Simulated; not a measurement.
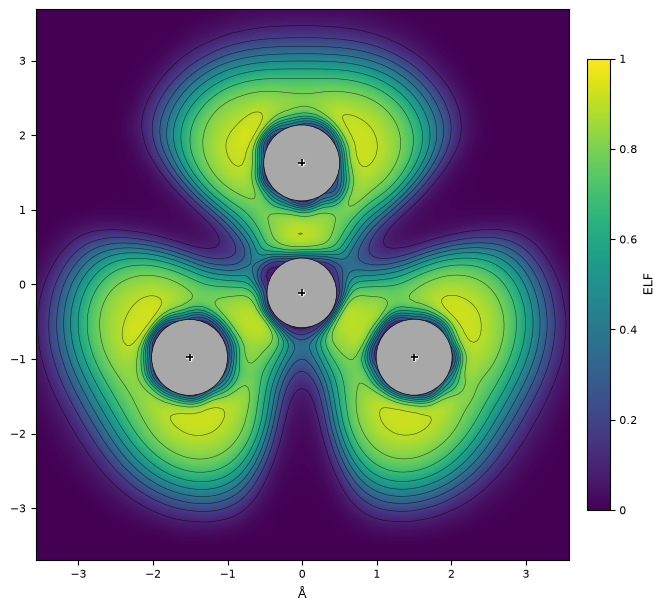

The ELF on a plane through atoms (crosses mark nuclei in the plane; grey discs cover the cores).

Level of theory: RKS PBE0-D4/def2-TZVPP.

Candidates:
A. CH$_{6}$Si···HF···H$_{2}$O
B. BCl$_{3}$···HBr
C. CH$_{7}$OSi···Cl

> Which candidate gave the map?

Candidate B: BCl$_{3}$···HBr on the plane of atoms Cl2, B1 and Cl4, which holds B and Cl. B–Cl (1.74 Å): the ELF peaks at about 0.90 between the atoms, as expected for a polar covalent bond.

Run times: 3 timed runs behind this (PBE0-D4/def2-TZVPP) took 1.4 to 2.6 s of wall time each, on 4 to 8 threads of Arm Neoverse V1 or Arm Neoverse V2. Shared hosts; development build.
